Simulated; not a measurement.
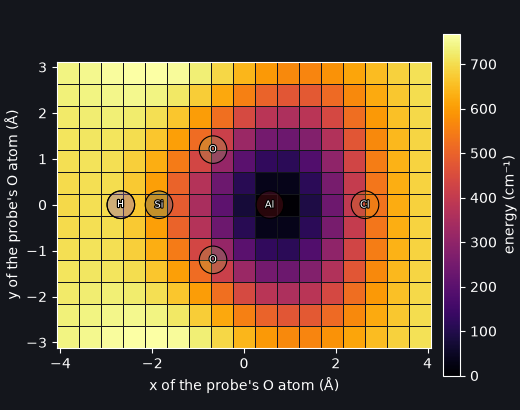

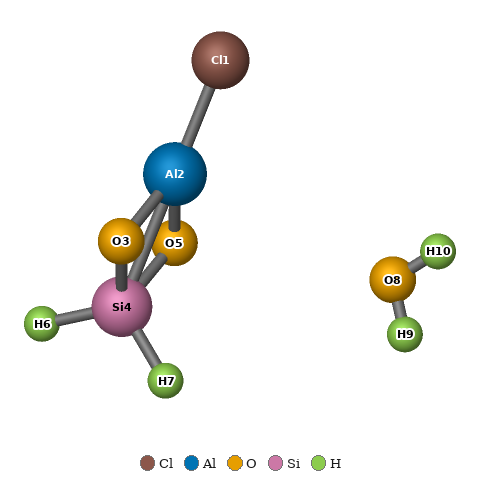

Energy landscape of AlClH₂O₂Si (SMILES [Cl][Al]1[O][SiH2][O]1) with the probe H2O. The probe is moved over a plane parallel to the molecule's main plane, 4.32 Å above it. Coordinates scanned: (1) x of the probe's O atom; (2) y of the probe's O atom. Nothing is relaxed (molecule and probe rigid, the probe upright with O nearest the plane). Grid: 17 × 13 points; 119 points were computed and 102 follow by symmetry. Points are written as (first, second). Energies: cm⁻¹, counted from the lowest grid point. Computed with RHF/def2-SVPD.

The picture shows one coloured cell a grid point, labelled circles for the molecule's atoms, projected on the plane. The second picture is the structure at the lowest point.

> What does the map say about the system?

The lowest grid point is at (0.48 Å, 0.00 Å). No other kind of well shows on this grid. The highest grid point, (−1.92 Å, −2.88 Å), lies 768 cm⁻¹ above the lowest. Fitted over the points near the minimum, the curvatures are about 0.036 and 0.047 eV/Å² along the soft and the stiff direction.

The whole map (119 points run) took 28 min on 1 thread of Arm Neoverse N1, on a shared host.
